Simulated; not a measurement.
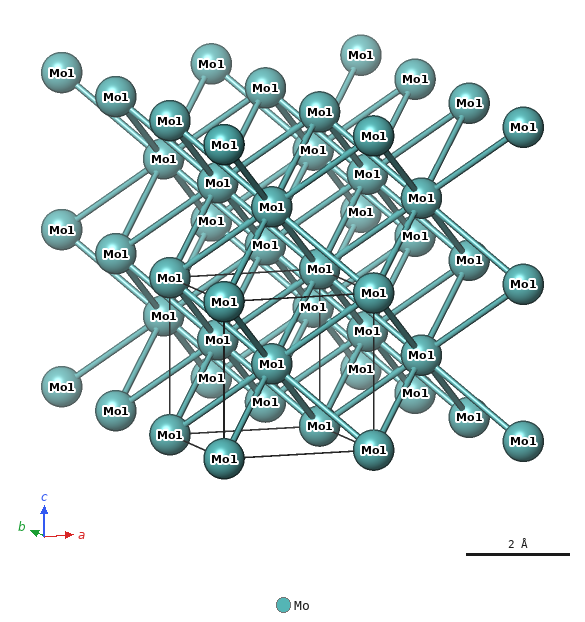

The input geometry (ball-and-stick view of the cell 2 times as large as that of the calculation, set on its symmetry axes, repeated 2 × 3 × 2, seen slightly off an axis; atoms are numbered from 1 in the order of the input). An atom can appear more than once, as a periodic image.

**Geometry relaxation of Mo**

The run: geometry relaxation of Mo (1 atom in the cell). Method and program: DFT, LDA, PAW with the program's default frozen-core files, scalar-relativistic, no spin polarisation.

The structure was built on a prototype by a generator; it need not be a known phase. It belongs to a series of runs on one base structure; here: cell relaxed at zero pressure. Figures and captions count atoms from 1; the log counts them from 0 in places.

**Input file**
```yaml
crystal:
  lattice:
    - [-1.5565453357, 1.5565453357, 1.5565453357]
    - [1.5565453357, -1.5565453357, 1.5565453357]
    - [1.5565453357, 1.5565453357, -1.5565453357]
  atoms:
    - { symbol: Mo, position: [0.0, 0.0, 0.0] }
kpoints:
  mp_grid: { grid: [17, 17, 17] }
scf:
  occupations: { method: fermi_dirac, width: 0.08 }
hamiltonian:
  xc: lda
  pseudopotentials: { kind: paw }
output:
  forces: true
  stress: true
  write_density: true
  write_potential: true
  elf: true
  volumetric_format: npy
relax:
  f_tol: 0.005
  max_steps: 40
  cell: {}
```

Launched with:
```bash
dft run input.yaml --threads 1 --pin off --max-ram 2048MiB --backend cpu --events-out ev --progress --plain --runs-dir out
```

**Output**
```
Engine: dft, aarch64-unknown-linux-gnu
Pseudopotentials: kind: paw
Pseudopotential: Mo, paw, valence charge 14, recommended cutoff 420 eV (normal), Mo.paw
Functional definition: SPW92
  exchange = slater_x
  correlation = pw_c
Crystal: 1 atoms, lattice volume = 15.085 Å³
Basis set: ecut = 420 eV, 321 PW (Γ)
Bands: 11, of which v1, the nominal top of the filled ones, is band 7 counted from 1 (6 counted from 0)
Symmetry: 48 space group operations
Space group: Im-3m (ITA 229), of the structure as read, at distance tolerance 2.5e-5 Å
k-points: 165 of 4913
Non-local potential: Mo, projectors of the file, l = 0: 3, l = 1: 2, l = 2: 2, l = 3: 1
PAW form: soft (Blöchl's): semilocal exchange-correlation on the pseudo side does not see the compensation charge
PAW frozen core: Mo, regenerated for the run's functional, and the local potential with it (the file was generated under x = pbe(κ = 0.804, μ = 0.2195149727645171), c = pbe(β = 0.06672455060314922))
PAW one-centre angular grid: Mo, 590 points (default); XC on 64 Gauss nodes
Initial density: superposition of atomic densities (neutral atoms: chi_scale 0, normalization atom), corrected by the library's trained network
Initial wavefunctions: pseudopotential atomic-orbital guess
Functional: x = slater, c = lda
SCF iter   1: F=—  HF=-4842.867559 eV  |F-HF|=—  |Δ(HF+E_count)|=         —  Δρ=7.73e-3  dr2=2.18e-3  ethr=1.77e-3  ⟨swp⟩=5.0  Hψ=10703  notcnv=0
preconditioner: auto → none  [metal: Δε(μ)=0.069 eV  Ē_g=8.630 eV  σ=0.080 eV  W_gap=0.21  n_scr=0 (ndim 8)  ℏωp=23.4 eV  f_vac=0.000  D(μ)=0.52/eV (n_scr^D=0)]
SCF iter   2: F=—  HF=-4842.867081 eV  |F-HF|=—  |Δ(HF+E_count)|=   4.78e-4  Δρ=3.76e-3  dr2=4.56e-4  ethr=1.56e-5  ⟨swp⟩=1.9  Hψ=3457  notcnv=0
SCF iter   3: F=—  HF=-4842.867005 eV  |F-HF|=—  |Δ(HF+E_count)|=   7.58e-5  Δρ=5.74e-4  dr2=3.62e-5  ethr=3.26e-6  ⟨swp⟩=2.9  Hψ=2964  notcnv=0
SCF iter   4: F=—  HF=-4842.866991 eV  |F-HF|=—  |Δ(HF+E_count)|=   1.41e-5  Δρ=1.02e-4  dr2=5.91e-7  ethr=2.58e-7  ⟨swp⟩=2.2  Hψ=2721  notcnv=0
SCF iter   5: F=—  HF=-4842.866991 eV  |F-HF|=—  |Δ(HF+E_count)|=   4.23e-8  Δρ=5.08e-5  dr2=1.53e-7  ethr=4.22e-9  ⟨swp⟩=2.0  Hψ=2974  notcnv=0
SCF iter   6: F=-4842.866991 eV  HF=-4842.866991 eV  |F-HF|=1.02e-8  |Δ(HF+E_count)|=   6.59e-8  Δρ=1.57e-5  dr2=1.31e-8  ethr=7.14e-10  ⟨swp⟩=6.9  Hψ=8846  notcnv=0
SCF 1 converged in 6 iterations: F = -4842.866991 eV  dr2 = 1.31e-8
  greatest PAW one-centre occupation: 0.999 electrons in one spin orbital (limit 2), on the Mo atom at site 0 (counted from 0), in its partial waves of l = 0
relax step   1: F+E_penalty+E_count = -4842.86699098 eV  Δ(F+E_penalty+E_count) = +0.000e0 eV  max|allowed force component| = 0.000e0 eV/Å  Δτ_max = 0.0000 Å  P = -0.329 GPa  Ω = 15.085 Å³  (6 SCF iters, dr2 threshold 1.00e-7 eV, accepted)
Crystal: 1 atoms, lattice volume = 15.038 Å³
Initial density: handed on by an earlier stage of this run
Initial wavefunctions: those handed on with the density
iter 1 solved again at ethr=2.25e-8 eV; its pass at ethr=3.10e-3 eV (dr2=3.15e-6 eV) is discarded
SCF iter   1: F=—  HF=-4842.866955 eV  |F-HF|=—  |Δ(HF+E_count)|=         —  Δρ=2.02e-4  dr2=1.98e-6  ethr=2.25e-8  ⟨swp⟩=2.0  Hψ=12516  notcnv=0
preconditioner: auto → none  [metal: Δε(μ)=0.070 eV  Ē_g=8.653 eV  σ=0.080 eV  W_gap=0.21  n_scr=0 (ndim 8)  ℏωp=23.5 eV  f_vac=0.000  D(μ)=0.53/eV (n_scr^D=0)]
SCF iter   2: F=—  HF=-4842.866955 eV  |F-HF|=—  |Δ(HF+E_count)|=   2.69e-7  Δρ=9.41e-5  dr2=4.26e-7  ethr=1.42e-8  ⟨swp⟩=1.0  Hψ=1815  notcnv=0
SCF iter   3: F=-4842.866956 eV  HF=-4842.866956 eV  |F-HF|=7.50e-9  |Δ(HF+E_count)|=   1.37e-7  Δρ=9.54e-6  dr2=1.07e-8  ethr=7.14e-10  ⟨swp⟩=7.0  Hψ=8784  notcnv=0
SCF 2 converged in 3 iterations: F = -4842.866956 eV  dr2 = 1.07e-8
relax step   2: F+E_penalty+E_count = -4842.86695562 eV  Δ(F+E_penalty+E_count) = +3.536e-5 eV  max|allowed force component| = 0.000e0 eV/Å  Δτ_max = 0.0000 Å  P = +0.593 GPa  Ω = 15.038 Å³  energy of the carried Pulay correction = +3.678e-6 eV  (3 SCF iters, dr2 threshold 1.00e-7 eV, rejected (line search))
Crystal: 1 atoms, lattice volume = 15.068 Å³
iter 1 solved again at ethr=7.84e-9 eV; its pass at ethr=3.10e-3 eV (dr2=1.10e-6 eV) is discarded
SCF iter   1: F=—  HF=-4842.867009 eV  |F-HF|=—  |Δ(HF+E_count)|=         —  Δρ=1.21e-4  dr2=7.23e-7  ethr=7.84e-9  ⟨swp⟩=2.0  Hψ=12518  notcnv=0
preconditioner: auto → none  [metal: Δε(μ)=0.070 eV  Ē_g=8.636 eV  σ=0.080 eV  W_gap=0.21  n_scr=0 (ndim 8)  ℏωp=23.4 eV  f_vac=0.000  D(μ)=0.53/eV (n_scr^D=0)]
SCF iter   2: F=—  HF=-4842.867010 eV  |F-HF|=—  |Δ(HF+E_count)|=   1.25e-7  Δρ=5.82e-5  dr2=1.60e-7  ethr=5.16e-9  ⟨swp⟩=1.0  Hψ=1815  notcnv=0
SCF iter   3: F=—  HF=-4842.867010 eV  |F-HF|=—  |Δ(HF+E_count)|=   5.50e-8  Δρ=2.38e-6  dr2=3.95e-10  ethr=1.15e-9  ⟨swp⟩=1.0  Hψ=1815  notcnv=0
SCF iter   4: F=—  HF=-4842.867010 eV  |F-HF|=—  |Δ(HF+E_count)|=  6.37e-11  Δρ=1.04e-6  dr2=1.29e-10  ethr=1.00e-12  ⟨swp⟩=6.0  Hψ=7722  notcnv=0
SCF iter   5: F=-4842.867010 eV  HF=-4842.867010 eV  |F-HF|=5.46e-12  |Δ(HF+E_count)|=  4.09e-11  Δρ=2.56e-7  dr2=7.50e-12  ethr=1.00e-12  ⟨swp⟩=3.7  Hψ=7680  notcnv=0
SCF 3 converged in 5 iterations: F = -4842.867010 eV  dr2 = 7.50e-12
relax step   3: F+E_penalty+E_count = -4842.86700966 eV  Δ(F+E_penalty+E_count) = -1.869e-5 eV  max|allowed force component| = 0.000e0 eV/Å  Δτ_max = 0.0000 Å  P = -0.000 GPa  Ω = 15.068 Å³  energy of the carried Pulay correction = +1.313e-6 eV  (5 SCF iters, accepted)
Initial wavefunctions: pseudopotential atomic-orbital guess (no wavefunctions were taken with the density)
iter 1 solved again at ethr=4.16e-8 eV; its pass at ethr=3.10e-3 eV (dr2=5.82e-6 eV) is discarded
SCF iter   1: F=—  HF=-4842.867009 eV  |F-HF|=—  |Δ(HF+E_count)|=         —  Δρ=6.08e-7  dr2=1.62e-11  ethr=4.16e-8  ⟨swp⟩=3.2  Hψ=15934  notcnv=0
eigensolver tolerance schedule: the retry pair's looser diagonalisation over-reported the residual by 359945.79 of it (diagonalisation noise at an unbounded share of the residual, at the tolerance the schedule requests for it); recorded, not acted on — ethr = c·dr2/N_el stays at c = 1.0e-1
SCF iter   2: F=—  HF=-4842.867009 eV  |F-HF|=—  |Δ(HF+E_count)|=   9.51e-8  Δρ=3.69e-7  dr2=2.68e-12  ethr=1.00e-12  ⟨swp⟩=4.7  Hψ=10622  notcnv=0
SCF iter   3: F=-4842.867009 eV  HF=-4842.867009 eV  |F-HF|=1.82e-12  |Δ(HF+E_count)|=  9.09e-13  Δρ=2.09e-7  dr2=7.08e-13  ethr=1.00e-12  ⟨swp⟩=3.0  Hψ=6604  notcnv=0
SCF 4 converged in 3 iterations: F = -4842.867009 eV  dr2 = 7.08e-13
relax step   4: F+E_penalty+E_count = -4842.86700867 eV  Δ(F+E_penalty+E_count) = +9.968e-7 eV  max|allowed force component| = 0.000e0 eV/Å  Δτ_max = 0.0000 Å  P = -0.000 GPa  Ω = 15.068 Å³  stress off target by 2.20e-4 GPa  SCF on the basis re-selected at this cell (its energy is not comparable with the rows above)  (3 SCF iters)
```

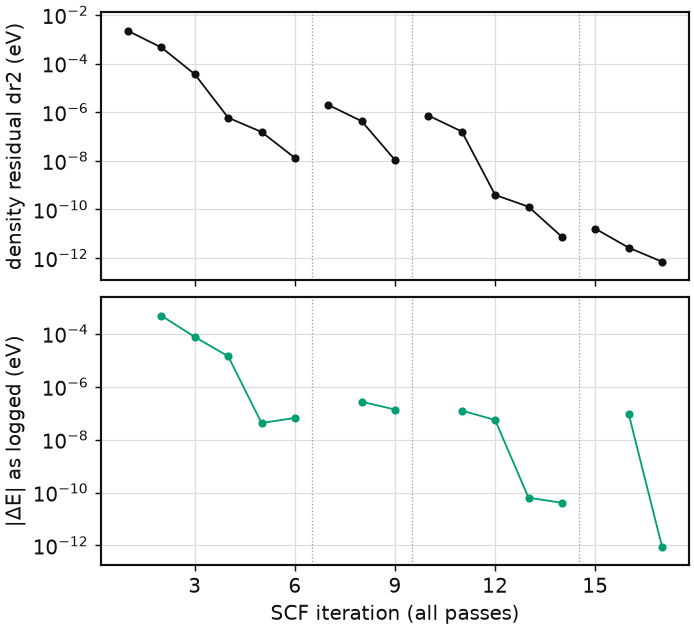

Convergence of the self-consistent field: density residual dr2 and size of the energy change against the SCF iteration. The dotted lines part the SCF passes of the relaxation: geometry steps, rejected trials and re-solves on a re-selected basis. The passes take 6, 3, 5 and 3 iterations.

```
basis re-selected at this cell: Δ(F+E_penalty+E_count) = +9.968e-7 eV, ΔP = -0.000 GPa vs the last step (what re-selecting the basis moved, of the pressure what is left beyond the Pulay correction that the steps carried, after the strain that the cell walked since its last selection, with what the two solves' SCF thresholds leave and, on support functions, any second-order correction that the steps lacked; it is no measure of the basis error at this ecutwfc). This SCF's stress stands 2.20e-4 GPa from its target on what of the cell is left free (relax.cell.stress_tol is 5.00e-2 GPa) and its largest allowed force component is 0.00e0 eV/Å (relax.f_tol is 5.00e-3 eV/Å): within both
SCF converged after 3 iterations
Free energy (F): -4842.867009 eV
Harris-Foulkes:  -4842.867009 eV  (|F-HF|=1.82e-12)
Internal energy: -4842.854947 eV  (E = F + TS)
E sigma→0 (E₀):  -4842.860978 eV
Entropy (-TS):   -0.012061 eV (-12.061 meV/atom)
Fermi energy:    21.778631 eV
--- Per-component energies (eV) ---
  E_band       = -45.911282
  E_kinetic    = 442.838707
  E_local      = -762.811285  (includes V_loc(G=0)·N_el)
  E_nonlocal   = 147.851515
  E_hartree    = 251.636169
  E_xc         = -183.039218
  E_vxc        = -229.469075  (∫ρ·V_xc dr)
  E_paw        = -3089.519350  (= ΣΔE_a)
  E_vpaw       = -147.593512  (= ΣTr[D̂ρ^β])
  E_aug_tail   = 0.000032  (compensation charges beyond the density's cutoff)
  E_ewald      = -1650.284334
  E_core_change = 0.472816  (= ΣΔE_core)
  E_smearing   = -0.012061  (= −TS)
  E_closure    = -0.000000  (closes the sum)
  Σ components = -4842.867009   (vs F -4842.867009, Δ=0.00e0)
--- Forces (eV/Å), atoms counted from 1 ---
  atom   1  Mo     0.00000000    -0.00000000    -0.00000000
  max |Σ_I F_I| component: 3.62e-31 eV/Å
--- Stress (GPa, compression-positive) ---
       -0.000220      -0.000000       0.000000
       -0.000000      -0.000220       0.000000
        0.000000      -0.000000      -0.000220
  P = ⅓ Tr σ = -0.0002 GPa (-0.002 kbar)
--- Band table (eV; the first three rows and the last of 165) ---
  k-point 0: bands = ["-39.4232", "-12.6423", "-12.6423", "-12.6423", "14.3701", "20.2861", "20.2861", "20.2861", "23.4237", "23.4237", "36.4991"]
  k-point 1: bands = ["-39.4130", "-12.7000", "-12.6599", "-12.6428", "14.5306", "20.1944", "20.2717", "20.4379", "23.2860", "23.4259", "36.6220"]
  k-point 2: bands = ["-39.3837", "-12.8633", "-12.7101", "-12.6442", "14.9836", "19.9423", "20.2063", "20.8863", "22.9970", "23.4393", "36.9129"]
  k-point 164: bands = ["-38.9022", "-13.7281", "-13.7175", "-13.7175", "16.0346", "16.0651", "25.6997", "25.6997", "25.8761", "30.8282", "31.3810"]
--- Relaxed structure (3 steps of the walk, 2 accepted, 1 SCFs on fresh bases) ---
  F+E_penalty+E_count = -4842.86700867 eV   max|allowed force component| = 0.000e0 eV/Å   (the final SCF, on the basis selected at the relaxed cell)
  cell:  # Å, volume = 15.0680 Å³
    - [-1.5559621153734202, 1.5559621153734202, 1.5559621153734202]
    - [1.5559621153734202, -1.5559621153734202, 1.5559621153734202]
    - [1.5559621153734202, 1.5559621153734202, -1.5559621153734202]
  atoms:
    - { symbol: Mo, position: [0.0, 0.0, 0.0] }
```

**File rho_z.tsv**
```
# z_ang	rho[e/angstrom^3]
# format = dft-planar-average/11
# lattice	-1.555962115	1.555962115	1.555962115
# lattice	1.555962115	-1.555962115	1.555962115
# lattice	1.555962115	1.555962115	-1.555962115
# sites	1
# site	42	0.000000000	0.000000000	0.000000000
0.000000	1.650063e0
0.134750	1.614141e0
0.269501	1.505125e0
0.404251	1.326339e0
0.539001	1.098262e0
0.673751	8.590167e-1
0.808502	6.489098e-1
0.943252	4.938714e-1
1.078002	3.988277e-1
1.212752	3.522235e-1
1.347503	3.388709e-1
1.482253	3.522235e-1
1.617003	3.988277e-1
1.751754	4.938714e-1
1.886504	6.489098e-1
2.021254	8.590167e-1
2.156004	1.098262e0
2.290755	1.326339e0
2.425505	1.505125e0
2.560255	1.614141e0
```

**Trajectory as extended XYZ (Å, eV, eV/Å), 4 frames, from step=1 to step=4**
```
1
Lattice="-1.5565 1.5565 1.5565 1.5565 -1.5565 1.5565 1.5565 1.5565 -1.5565" Properties=species:S:1:pos:R:3:forces:R:3 step=1 energy=-4842.86699 pressure_GPa=-0.33
Mo    0.0000    0.0000    0.0000    0.0000   0.0000   0.0000
1
Lattice="-1.5549 1.5549 1.5549 1.5549 -1.5549 1.5549 1.5549 1.5549 -1.5549" Properties=species:S:1:pos:R:3:forces:R:3 step=2 energy=-4842.86696 pressure_GPa=0.59 accepted=F
Mo    0.0000    0.0000    0.0000    0.0000   0.0000   0.0000
1
Lattice="-1.5560 1.5560 1.5560 1.5560 -1.5560 1.5560 1.5560 1.5560 -1.5560" Properties=species:S:1:pos:R:3:forces:R:3 step=3 energy=-4842.86701 pressure_GPa=-0.00
Mo    0.0000    0.0000    0.0000    0.0000   0.0000   0.0000
1
Lattice="-1.5560 1.5560 1.5560 1.5560 -1.5560 1.5560 1.5560 1.5560 -1.5560" Properties=species:S:1:pos:R:3:forces:R:3 step=4 energy=-4842.86701 pressure_GPa=-0.00
Mo    0.0000    0.0000    0.0000    0.0000   0.0000   0.0000
```

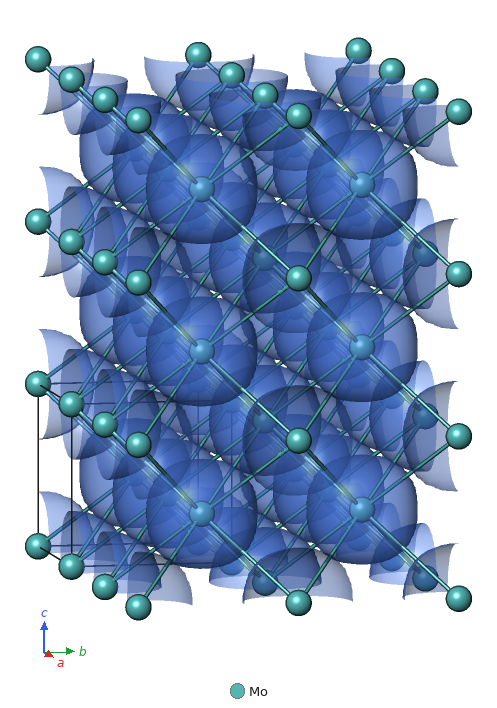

Isosurface of the valence charge density (pseudo) at 0.5 e/Å³ (blue), seen slightly off an axis. Sticks mark near contacts. The outline is the cell set on symmetry axes. At this value the density breaks into separate islands; it holds about 75 % of the electrons treated as valence (semicore included). It is pinched off along the Mo–Mo (2.70 Å) contacts. On the grid the lowest density along these lines, outside the cores, is 0.4 e/Å³ (Mo–Mo, 2.70 Å). Core electrons are frozen (PAW), so the fields are smoothed inside the atomic spheres.

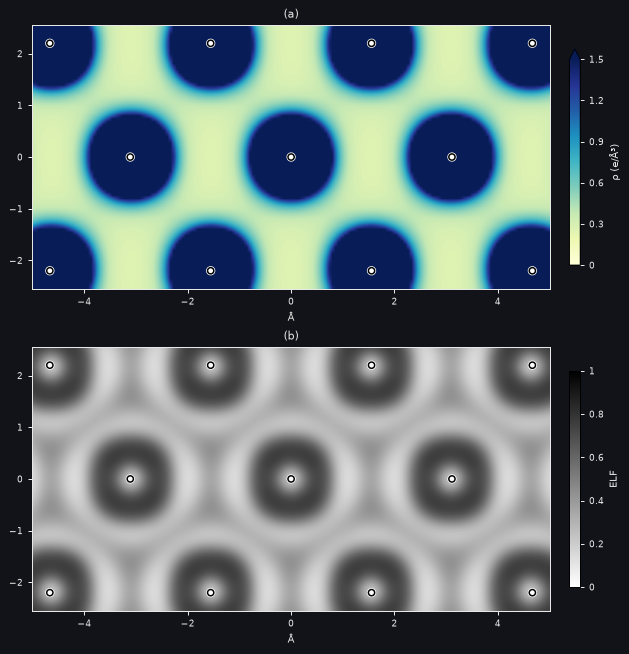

(a) valence charge density (pseudo); (b) electron localisation function on the (011̄) plane of the conventional cell. Circles mark the nuclei in the plane (Mo). Atoms in the plane: Mo. Mo–Mo (2.70 Å): ρ at the midpoint is about 0.4 e/Å³; the ELF is about 0.30 at the midpoint; no shared electron pair. Away from the nuclei the density in this plane falls to 0.26 e/Å³ at its lowest. The strong features right at Mo lie inside the PAW spheres (semicore, d or f shells) and say nothing about bonding.

**Summary**

- outcome: converged
- space group (tolerance 0.01 Å): Im-3m (229)
- electrons treated: 14
- free energy: −4842.8670 eV
- Fermi energy: 21.779 eV
- pressure: 0.00 GPa
- final volume: 15.07 Å³
- largest force (length of the vector) at the end: under 0.001 eV/Å
- final cell: a = 2.695 Å, b = 2.695 Å, c = 2.695 Å, α = 109.47°, β = 109.47°, γ = 109.47°
- hardware: 1 thread of Arm Neoverse V2, 24 GiB of memory available, shared host
- wall time: 4.9 s
- peak memory: 0.3 GiB
